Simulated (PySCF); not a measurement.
AlClF2: single-point calculation

- system: AlClF2, SMILES [F][Al]([F])[Cl]
- method: HF/3-21G, RHF (PySCF 2.14.0)

The geometry comes from this level: PBE0-D4/def2-TZVP.

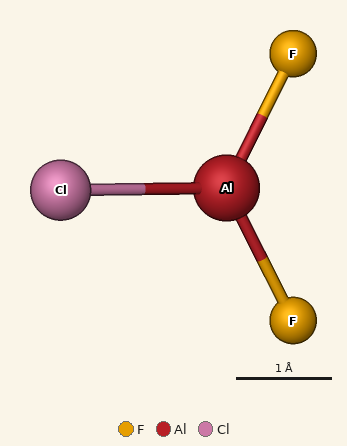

**Figure 1.** The structure (ball-and-stick view, seen at an oblique angle). Sticks mark near contacts. Bond lengths as drawn: Al–Cl 2.06 Å and Al–F 1.63 Å.

The input (calc.py):
```python
from pyscf import gto

mol = gto.M(
    atom=[
    ('F', (0.997200, 0.721760, 1.149640)),
    ('Al', (0.069280, -0.050750, 0.053570)),
    ('F', (0.273490, -1.653820, -0.164660)),
    ('Cl', (-1.339980, 0.982810, -1.038560)),
],
    max_memory=1860,
    basis='3-21g',
    verbose=4,
    charge=0,
)

mf = mol.RHF()
mf.conv_tol = 1e-10
mf.kernel()
if not mf.converged:
    mf = mf.newton().run(mf.mo_coeff, mf.mo_occ)

e_final = mf.e_tot
print('E(%s) = %.9f' % ('HF', e_final))
```

Launched with:
```bash
OMP_NUM_THREADS=1 python calc.py
```

The program's output:
```
PySCF version 2.14.0

[INPUT] num. atoms = 4
[INPUT] num. electrons = 48
[INPUT] charge = 0
[INPUT] spin (= nelec alpha-beta = 2S) = 0
[INPUT] symmetry False subgroup None
[INPUT] Mole.unit = angstrom
[INPUT] Symbol           X                Y                Z      unit          X                Y                Z       unit  Magmom
[INPUT]  1 F      0.997200000000   0.721760000000   1.149640000000 AA    1.884434891416   1.363928727666   2.172504741845 Bohr   0.0
[INPUT]  2 Al     0.069280000000  -0.050750000000   0.053570000000 AA    0.130920225910  -0.095903600822   0.101232628493 Bohr   0.0
[INPUT]  3 F      0.273490000000  -1.653820000000  -0.164660000000 AA    0.516821197807  -3.125266859328  -0.311162303671 Bohr   0.0
[INPUT]  4 Cl    -1.339980000000   0.982810000000  -1.038560000000 AA   -2.532195212395   1.857241732484  -1.962593963928 Bohr   0.0

nuclear repulsion = 198.347935264366
number of shells = 24
number of NR pGTOs = 84
number of NR cGTOs = 44
basis = 3-21g
ecp = {}

******** <class 'pyscf.scf.hf.RHF'> ********
method = RHF
initial guess = minao
damping factor = 0
level_shift factor = 0
DIIS = <class 'pyscf.scf.diis.CDIIS'>
diis_start_cycle = 1
diis_space = 8
diis_damp = 0
SCF conv_tol = 1e-10
SCF conv_tol_grad = None
SCF max_cycles = 50
direct_scf = True
direct_scf_tol = 1e-13
Set gradient conv threshold to 1e-05
Initial guess from minao.
init E= -895.340654425256
  HOMO = -0.483904439625909  LUMO = -0.0513823307297345  gap/eV = 11.76953
cycle= 1 E= -895.838852772369  delta_E= -0.498  |g|= 0.656  |ddm|= 1.69
  HOMO = -0.490804919215528  LUMO = 0.0577908277041681  gap/eV = 14.92805
cycle= 2 E= -895.897278987906  delta_E= -0.0584  |g|= 0.366  |ddm|= 0.762
  HOMO = -0.497925780086238  LUMO = 0.0591706240818737  gap/eV = 15.15937
cycle= 3 E= -895.914357873124  delta_E= -0.0171  |g|= 0.0212  |ddm|= 0.191
  HOMO = -0.499593055457927  LUMO = 0.064672537388581  gap/eV = 15.35445
cycle= 4 E= -895.914567908167  delta_E= -0.00021  |g|= 0.00532  |ddm|= 0.0406
  HOMO = -0.496923279605986  LUMO = 0.0647385782751  gap/eV = 15.28360
cycle= 5 E= -895.91457922021  delta_E= -1.13e-05  |g|= 0.00133  |ddm|= 0.00931
  HOMO = -0.497266279901043  LUMO = 0.0645545155899061  gap/eV = 15.28792
cycle= 6 E= -895.914580353533  delta_E= -1.13e-06  |g|= 0.000341  |ddm|= 0.00284
  HOMO = -0.497224115857173  LUMO = 0.0645504313397858  gap/eV = 15.28666
cycle= 7 E= -895.914580457125  delta_E= -1.04e-07  |g|= 6.46e-05  |ddm|= 0.000909
  HOMO = -0.497216344447019  LUMO = 0.0645519562388048  gap/eV = 15.28649
cycle= 8 E= -895.914580460735  delta_E= -3.61e-09  |g|= 9e-06  |ddm|= 0.000178
  HOMO = -0.497215492683229  LUMO = 0.0645522025713108  gap/eV = 15.28648
cycle= 9 E= -895.914580460792  delta_E= -5.73e-11  |g|= 1.03e-06  |ddm|= 2.57e-05
  HOMO = -0.497215476343279  LUMO = 0.0645522609182501  gap/eV = 15.28648
Extra cycle  E= -895.914580460794  delta_E= -1.82e-12  |g|= 4.22e-07  |ddm|= 1.42e-06
converged SCF energy = -895.914580460794
E(HF) = -895.914580461
```

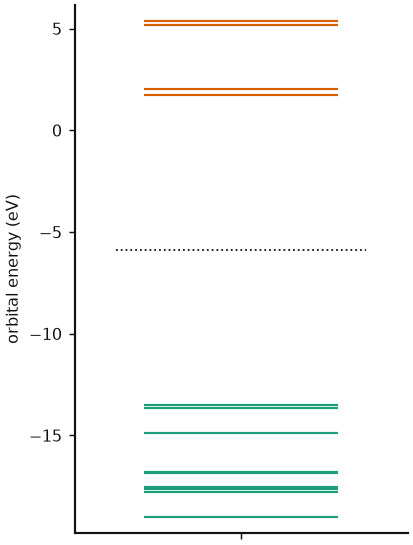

**Figure 2.** Orbital energies near the frontier; the dotted line parts filled from empty levels, and levels within 0.02 eV of each other stand side by side. Highest filled −13.53 eV, lowest empty 1.76 eV, 15.29 eV apart.

Results in brief:

```tsv
quantity	value
outcome	converged
total energy	−895.914580 hartree
basis functions	44
HOMO	−13.53 eV
LUMO	1.76 eV
dipole moment	0.49 D
hardware	1 thread of Intel Xeon @ 2.70GHz, 189 GiB of memory available, shared host
wall time	1 s
peak memory	0.12 GiB
```
